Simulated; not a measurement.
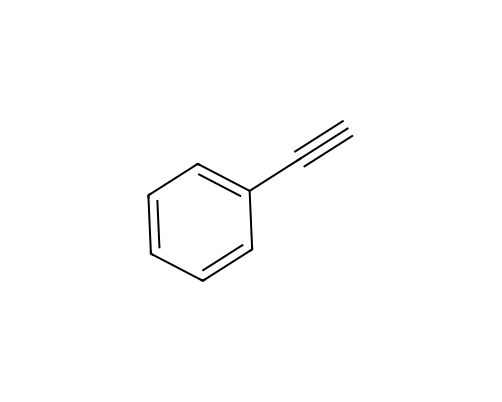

Structural formula above. Computed geometry: PBE-D4/def2-SVP optimisation. No frequency run is at hand to confirm it as a minimum.

Describe the 3D structure.

The molecule is C8H6. Its SMILES string is `C#Cc1ccccc1`. Independent rings (smallest set): 1 of 6 members, 1 of them aromatic. Among its groups: alkyne. The point group is C2v. All atoms lie on one plane. Coordination: 2 C linear; 6 C trigonal planar.

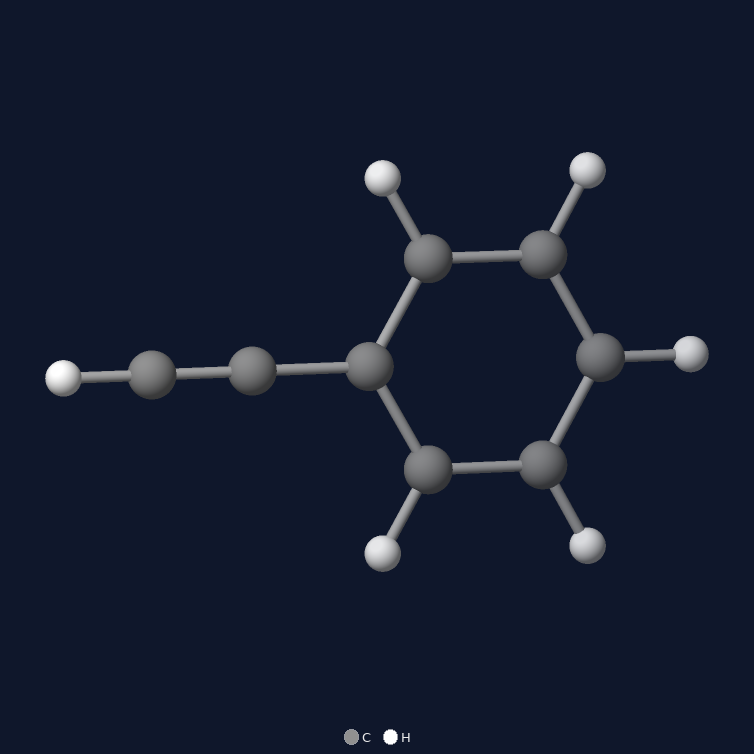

Cost: the run behind this (14 atoms in its input) needed 21 s of wall time on 2 threads of AMD EPYC 7R13. The host was shared with other jobs. The program was a development build.
